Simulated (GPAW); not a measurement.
# Deformation density of CrO₂

CrO₂ (space group P4₂/mnm, No. 136), a = 4.476 Å and c = 2.944 Å. The map shows the electron density less that of free, spherical, neutral atoms set at the same places, in a plane through a Cr atom and its nearest O neighbour. It comes from a density by PBE in GPAW (a 550 eV cutoff and 4 × 4 × 6 k-points). The cell and the atoms were relaxed with PBE first. The run is spin-polarised and started ferromagnetic. Orange marks more electrons than in the free atoms, purple fewer; grey discs hide the 0.65 Å about each nucleus in or near the plane.

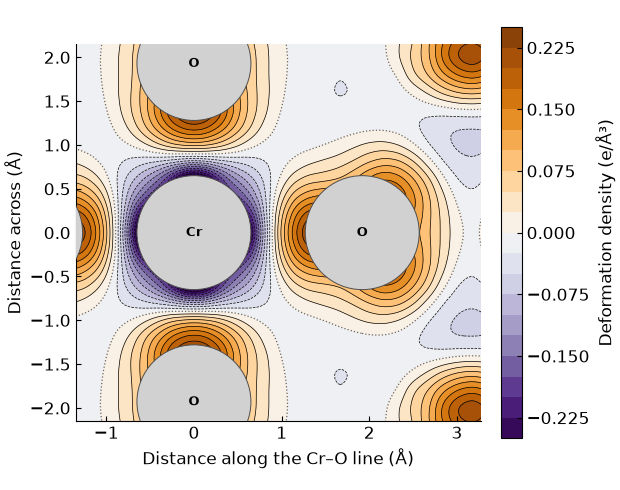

## Questions

1. Does electron density gather or thin out halfway between Cr and O?
2. By how much does the density change from one colour step to the next?
3. What would the map show for atoms that didn't interact?

## Answers

1. It gathers: the map stands at 0.065 e/Å³ there.
2. By 0.025 e/Å³.
3. Zero everywhere, since the free atoms' density is taken off.

Summed over the region nearest to each atom, the charges are O −0.29 e and Cr +0.59 e (positive: electrons lost). Charges counted in this way are much smaller than oxidation numbers.

Values given without a source come from calculations.

The run (GPAW, SCF and density, PBE, spin-polarised, CrO2, 6 atoms, k-mesh 6×4×4, cutoff 550 eV) took 20 s on 4 MPI ranks of Arm Neoverse V2, shared host.
